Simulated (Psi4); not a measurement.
**Energy and gradient calculation, with input and output: GaNH4**

System: GaNH4.
Method: HF/3-21G, RHF (Psi4 1.11).

The geometry comes from this level: GFN2-xTB.

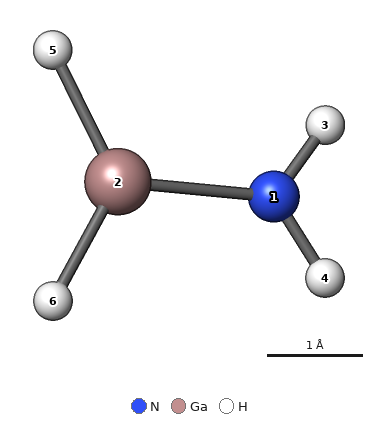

Fig. 1: The structure as given in the input (ball-and-stick view, seen at a tilt; atoms are numbered from 1 in the order of the input). Sticks mark near contacts. Bond lengths as drawn: Ga–H 1.55 Å, Ga–N 1.80 Å and H–N 1.01 Å.

The input (run.py):
```python
import numpy as np
from ase.calculators.psi4 import Psi4
from ase import Atoms

atoms = Atoms(['N', 'Ga', 'H', 'H', 'H', 'H'], positions=[
    [-0.010890, -0.953070, 0.044760],
    [0.008780, 0.846340, -0.041070],
    [0.261590, -1.585910, -0.698360],
    [-0.294460, -1.503880, 0.847580],
    [0.468650, 1.533200, -1.349240],
    [-0.433670, 1.663320, 1.196330],
])
calc = Psi4(atoms=atoms, method='scf', basis='3-21G', memory='1600MB', num_threads=1, charge=0, multiplicity=1, label='psi4-calc', reference='rhf')
calc.psi4.set_options({'puream': True, 'e_convergence': 1e-09, 'd_convergence': 1e-08, 'scf_type': 'pk'})
atoms.calc = calc

forces = atoms.get_forces()
print(f'energy: {atoms.get_potential_energy():.6f} eV')
print('forces / eV A^-1')
print(np.round(forces, 5))
```

Run on 1 thread of Intel Xeon @ 2.90GHz (Ice Lake), 16 GiB of memory available, shared host.

Launch command:
```bash
python run.py
```

Output:
```
gradient() will perform analytic gradient computation.

   => Loading Basis Set <=

    Name: 3-21G
    Role: ORBITAL
    Keyword: BASIS

         ---------------------------------------------------------
                                   SCF
                              RHF Reference
                        1 Threads,   1525 MiB Core
         ---------------------------------------------------------

  ==> Geometry <==

    Molecular point group: c1
    Full point group: C1

    Geometry (in Angstrom), charge = 0, multiplicity = 1:

       Center              X                  Y                   Z               Mass
    ------------   -----------------  -----------------  -----------------  -----------------
         N           -0.016119989008    -1.471655009853     0.070147717514    14.003074004430
         GA           0.003550010992     0.327754990147    -0.015682282486    68.925573500000
         H            0.256360010992    -2.104495009853    -0.672972282486     1.007825032230
         H           -0.299689989008    -2.022465009853     0.872967717514     1.007825032230
         H            0.463420010992     1.014614990147    -1.323852282486     1.007825032230
         H           -0.438899989008     1.144734990147     1.221717717514     1.007825032230

  Running in c1 symmetry.

  Rotational constants: A =      3.33971  B =      0.34558  C =      0.31317 [cm^-1]
  Rotational constants: A = 100121.83983  B =  10360.19202  C =   9388.69829 [MHz]
  Nuclear repulsion =  108.900074512436206

  Charge       = 0
  Multiplicity = 1
  Electrons    = 42
  Nalpha       = 21
  Nbeta        = 21

  ==> Algorithm <==

  SCF Algorithm Type is PK.
  DIIS enabled.
  MOM disabled.
  Fractional occupation disabled.
  Guess Type is SAD.
  Energy threshold   = 1.00e-09
  Density threshold  = 1.00e-08
  Integral threshold = 1.00e-12

  ==> Primary Basis <==

  Basis Set: 3-21G
    Blend: 3-21G
    Number of shells: 23
    Number of basis functions: 39
    Number of Cartesian functions: 40
    Spherical Harmonics?: true
    Max angular momentum: 2

  ==> Integral Setup <==

  Using in-core PK algorithm.
   Calculation information:
      Number of atoms:                   6
      Number of AO shells:              23
      Number of primitives:             45
      Number of atomic orbitals:        40
      Number of basis functions:        39

      Integral cutoff                 1.00e-12
      Number of threads:                 1

  Performing in-core PK
  Using 609180 doubles for integral storage.
  We computed 36706 shell quartets total.
  Whereas there are 38226 unique shell quartets.

  ==> DiskJK: Disk-Based J/K Matrices <==

    J tasked:                  Yes
    K tasked:                  Yes
    wK tasked:                  No
    Memory [MiB]:             1144
    Schwarz Cutoff:          1E-12

  Minimum eigenvalue in the overlap matrix is 7.2525654776E-02.
  Reciprocal condition number of the overlap matrix is 1.8923433949E-02.
    Using symmetric orthogonalization.

  ==> Pre-Iterations <==

  SCF Guess: Superposition of Atomic Densities via on-the-fly atomic UHF (no occupation information).

   -------------------------
    Irrep   Nso     Nmo
   -------------------------
     A         39      39
   -------------------------
    Total      39      39
   -------------------------

  ==> Iterations <==

                        Total Energy        Delta E     RMS |[F,P]|

   @RHF iter SAD: -1965.56981199019992   -1.96557e+03   0.00000e+00
   @RHF iter   1: -1969.80781470492570   -4.23800e+00   2.03663e-02 ADIIS/DIIS
   @RHF iter   2: -1970.29552935908737   -4.87715e-01   4.95289e-03 ADIIS/DIIS
   @RHF iter   3: -1970.31025869996370   -1.47293e-02   2.01987e-03 ADIIS/DIIS
   @RHF iter   4: -1970.31340395872189   -3.14526e-03   4.38802e-04 ADIIS/DIIS
   @RHF iter   5: -1970.31370953461874   -3.05576e-04   9.53263e-05 DIIS
   @RHF iter   6: -1970.31374321640692   -3.36818e-05   2.23338e-05 DIIS
   @RHF iter   7: -1970.31374462880490   -1.41240e-06   3.24488e-06 DIIS
   @RHF iter   8: -1970.31374465318777   -2.43829e-08   5.53532e-07 DIIS
   @RHF iter   9: -1970.31374465387717   -6.89397e-10   7.09601e-08 DIIS
   @RHF iter  10: -1970.31374465388876   -1.15961e-11   6.64568e-09 DIIS
  Energy and wave function converged.

  ==> Post-Iterations <==

    Orbital Energies [Eh]
    ---------------------

    Doubly Occupied:

       1A   -376.425862     2A    -47.956870     3A    -42.216634
       4A    -42.214890     5A    -42.214777     6A    -15.441844
       7A     -6.338476     8A     -4.414913     9A     -4.411400
      10A     -4.410642    11A     -1.125614    12A     -1.094515
      13A     -1.094317    14A     -1.093750    15A     -1.091489
      16A     -1.055243    17A     -0.617550    18A     -0.605900
      19A     -0.473780    20A     -0.413290    21A     -0.382943

    Virtual:

      22A      0.080360    23A      0.149605    24A      0.191833
      25A      0.203951    26A      0.299101    27A      0.340133
      28A      0.344033    29A      0.353132    30A      0.432445
      31A      0.505415    32A      1.285269    33A      1.314876
      34A      1.354489    35A      1.425813    36A      1.432715
      37A      1.647174    38A      1.651945    39A      2.539829

    Final Occupation by Irrep:
              A
    DOCC [    21 ]
    NA   [    21 ]
    NB   [    21 ]

  @RHF Final Energy: -1970.31374465388876

   => Energetics <=

    Nuclear Repulsion Energy =            108.9000745124362055
    One-Electron Energy =               -2968.2382401019381177
    Two-Electron Energy =                 889.0244209356131933
    Total Energy =                      -1970.3137446538885342

Computation Completed

Properties will be evaluated at   0.000000,   0.000000,   0.000000 [a0]

Properties computed using the SCF density matrix

 Multipole Moments:

 ------------------------------------------------------------------------------------
     Multipole            Electronic (a.u.)      Nuclear  (a.u.)        Total (a.u.)
 ------------------------------------------------------------------------------------

 L = 1.  Multiply by 2.5417464519 to convert [e a0] to [Debye]
 Dipole X            :          0.0362566           -0.0408172           -0.0045606
 Dipole Y            :          3.4777843           -3.9850363           -0.5072520
 Dipole Z            :         -0.1690129            0.1941583            0.0251454
 Magnitude           :                                                    0.5078954

 ------------------------------------------------------------------------------------

	total time  =          1 seconds =       0.02 minutes

         ------------------------------------------------------------
                                   SCF GRAD
         ------------------------------------------------------------

  ==> Geometry <==

    Molecular point group: c1
    Full point group: C1

    Geometry (in Angstrom), charge = 0, multiplicity = 1:

       Center              X                  Y                   Z               Mass
    ------------   -----------------  -----------------  -----------------  -----------------
         N           -0.016119989008    -1.471655009853     0.070147717514    14.003074004430
         GA           0.003550010992     0.327754990147    -0.015682282486    68.925573500000
         H            0.256360010992    -2.104495009853    -0.672972282486     1.007825032230
         H           -0.299689989008    -2.022465009853     0.872967717514     1.007825032230
         H            0.463420010992     1.014614990147    -1.323852282486     1.007825032230
         H           -0.438899989008     1.144734990147     1.221717717514     1.007825032230

  Nuclear repulsion =  108.900074512436206

  ==> Basis Set <==

  Basis Set: 3-21G
    Blend: 3-21G
    Number of shells: 23
    Number of basis functions: 39
    Number of Cartesian functions: 40
    Spherical Harmonics?: true
    Max angular momentum: 2

  ==> DirectJKGrad: Integral-Direct SCF Gradients <==

    Gradient:                    1
    J tasked:                  Yes
    K tasked:                  Yes
    wK tasked:                  No
    Integrals threads:           1
    Schwarz Cutoff:          1E-12

  -Total Gradient:
     Atom            X                  Y                   Z
    ------   -----------------  -----------------  -----------------
       1        0.000120488208     0.004831219725    -0.000797859224
       2        0.000173370703     0.019990257270    -0.000905101489
       3        0.001865151572    -0.009260463223    -0.004694703447
       4       -0.002125134400    -0.008929338308     0.006086788675
       5       -0.002897129784    -0.002898351316     0.008182576704
       6        0.002863253701    -0.003733324129    -0.007871701219

	total time  =          0 seconds =       0.00 minutes
```

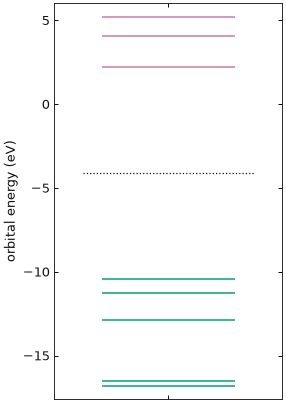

Fig. 2: Orbital energies near the frontier; the dotted line parts filled from empty levels, and levels within 0.02 eV of each other stand side by side. Highest filled −10.42 eV, lowest empty 2.19 eV, 12.61 eV apart.

Results in brief:

```csv
quantity,value
outcome,converged
total energy,−1970.313745 hartree
basis functions,39
largest force,1.029 eV/Å
HOMO,−10.42 eV
LUMO,2.19 eV
dipole moment,1.29 D
wall time,4.5 s
peak memory,0.24 GiB
```
